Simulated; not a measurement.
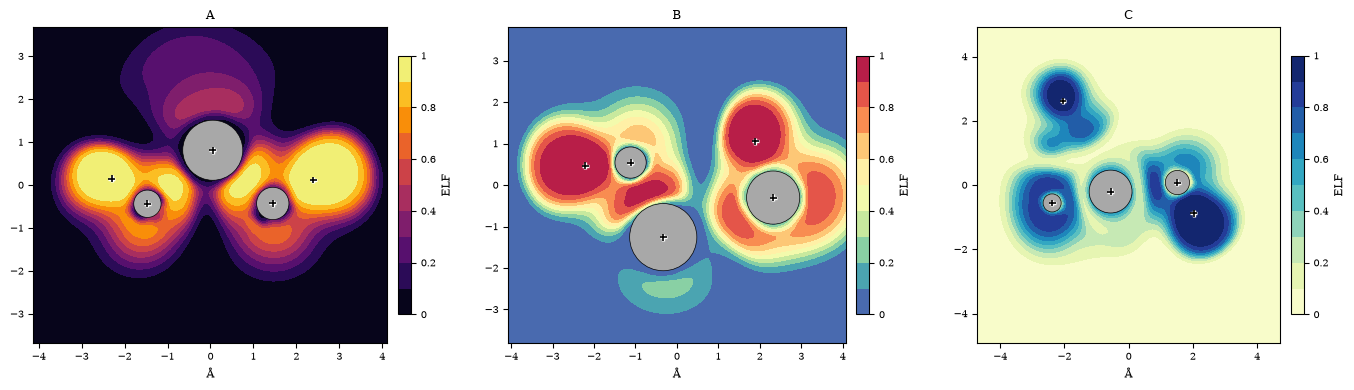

The ELF of 3 systems, each on a plane through atoms (crosses mark nuclei in the plane; grey discs cover the cores).

All numbers below come from an electronic-structure code, RKS PBE0-D4/def2-TZVPP.

System 1: CH3InO···H2O, the plane of atoms In1, C5 and H7. The product side of a reaction path; geometry: PBE0-D4/def2-TZVP; core potentials replace the inner electrons of In.

```yaml
atoms:
  - { symbol: In, position_ang: [-0.6250, -0.5032, -0.3431] }
  - { symbol: O, position_ang: [1.4021, -1.2469, 0.9380] }
  - { symbol: O, position_ang: [-0.7477, -2.3291, -0.0413] }
  - { symbol: H, position_ang: [0.7685, -2.0072, 0.7600] }
  - { symbol: C, position_ang: [-0.5956, 1.5563, -0.7495] }
  - { symbol: H, position_ang: [1.5533, -1.2077, 1.8858] }
  - { symbol: H, position_ang: [-1.2784, 1.7885, -1.5659] }
  - { symbol: H, position_ang: [0.4189, 1.8428, -1.0263] }
  - { symbol: H, position_ang: [-0.8961, 2.1065, 0.1421] }
```

System 2: CH6AlBr, the plane of atoms Br2, Al1 and C6. The product side of a reaction path; geometry: PBE0-D4/def2-TZVP.

```yaml
atoms:
  - { symbol: Al, position_ang: [-1.0456, 0.1827, -0.3458] }
  - { symbol: Br, position_ang: [-0.2472, -2.4806, 0.1162] }
  - { symbol: H, position_ang: [-1.4060, -0.0421, -1.8809] }
  - { symbol: H, position_ang: [-2.2274, 0.1656, 0.7220] }
  - { symbol: H, position_ang: [1.0602, -2.0744, 0.5099] }
  - { symbol: C, position_ang: [0.7026, 0.9313, 0.1466] }
  - { symbol: H, position_ang: [0.9748, 0.7144, 1.1842] }
  - { symbol: H, position_ang: [0.6805, 2.0231, 0.0529] }
  - { symbol: H, position_ang: [1.5083, 0.5800, -0.5053] }
```

System 3: CH7NSSi, the plane of atoms Si1, N2 and H8. The product side of a reaction path; geometry: PBE0-D4/def2-TZVP.

```xyz
11

Si   -0.6475    0.2582   -0.5345
N     1.2664    0.6757   -0.3509
S    -0.8187   -0.3178   -2.4222
H     1.7776   -0.1691   -0.5967
H    -1.1201    1.6007   -0.0697
C    -0.8326   -0.9191    0.9066
H     1.5884    1.0231    0.5495
H     1.4711    1.3613   -1.0740
H    -0.5126   -0.4809    1.8570
H    -0.2835   -1.8475    0.7303
H    -1.8885   -1.1848    1.0046
```

> Which map belongs to which system?

Panel A is system 3, CH7NSSi: the plane holds Si, N, C and H. C–Si (1.87 Å): the ELF peaks at about 0.95 between the atoms, as expected for a shared electron pair. Panel B is system 2, CH6AlBr: the plane holds Al, Br, H and C. C–Al (1.96 Å): the ELF peaks at about 0.95 between the atoms; a shared but strongly polarised pair. Panel C is system 1, CH3InO···H2O: the plane holds In, O, C and H. In–O (1.85 Å): the ELF peaks at about 0.75 in the valence shell of O, 0.6 Å from its nucleus, and drops to about 0.20 between the two atoms.

Run times: 3 timed runs behind this (PBE0-D4/def2-TZVPP; inputs of 9 to 11 atoms) took 1.1 to 1.6 s of wall time each, on 4 threads of Intel Xeon 6975P-C or Intel Xeon Platinum 8488C. Launch command: `dft run in.yaml --threads 4 --pin off --events-out ev --progress --plain --max-ram 9574MiB`. The hosts were shared, so the times are rough. The program was a development build.
